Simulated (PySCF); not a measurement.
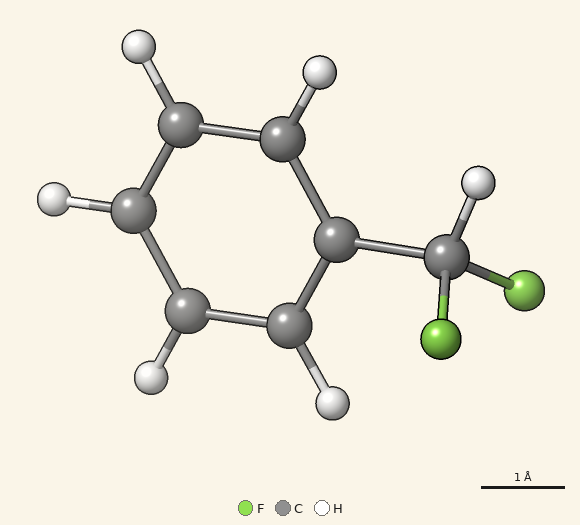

C7H6F2, before the relaxation. Style: ball-and-stick. Shown from a free direction.

The start comes from GFN2-xTB.

These are results of PySCF 2.14.0, density-fitted response routines, PBE0-D3(BJ)/def2-SVP geometry optimisation, gas phase, not measurements.

```xyz
15

F     2.6401   -0.7368    1.0917
C     2.1857   -0.0402    0.0145
F     2.6711   -0.6948   -1.0740
C     0.6833    0.0116   -0.0024
C    -0.0371   -1.1730   -0.0922
C    -1.4198   -1.1395   -0.0961
C    -2.0837    0.0728   -0.0099
C    -1.3655    1.2538    0.0755
C     0.0181    1.2266    0.0792
H     2.6557    0.9551    0.0416
H     0.4920   -2.1115   -0.1595
H    -1.9784   -2.0605   -0.1661
H    -3.1631    0.0987   -0.0090
H    -1.8829    2.1990    0.1397
H     0.5800    2.1468    0.1449
```

Question: Where does the relaxation end?

Answer: The largest move after the best rigid fit is that of F1, 0.24 Å. Largest moves by element: F 0.24 Å, H 0.19 Å, C 0.05 Å. Among the contacts that change: C5–H11 1.079 → 1.092 Å, C6–C7 1.385 → 1.396 Å, C4–C5 1.389 → 1.398 Å, C5–C6 1.383 → 1.391 Å. Over 6 geometry steps the energy falls by 3.54 kJ/mol. The largest force component goes from 0.64 to 0.011 eV/Å. The run took of the order of 70 core-seconds on a shared host.

Final geometry:

```xyz
15

F     2.6326   -0.5200    1.1985
C     2.1955   -0.0420    0.0088
F     2.6674   -0.8776   -0.9449
C     0.6968    0.0055   -0.0213
C    -0.0321   -1.1811   -0.1425
C    -1.4225   -1.1448   -0.1324
C    -2.0906    0.0741   -0.0013
C    -1.3657    1.2577    0.1170
C     0.0281    1.2222    0.1054
H     2.6484    0.9531   -0.1463
H     0.4983   -2.1295   -0.2520
H    -1.9917   -2.0724   -0.2287
H    -3.1829    0.0996    0.0055
H    -1.8862    2.2130    0.2161
H     0.5999    2.1502    0.1963
```

After the run, drawn alike:

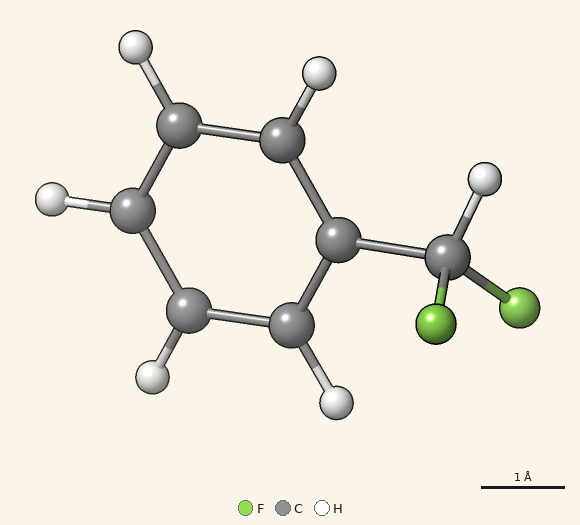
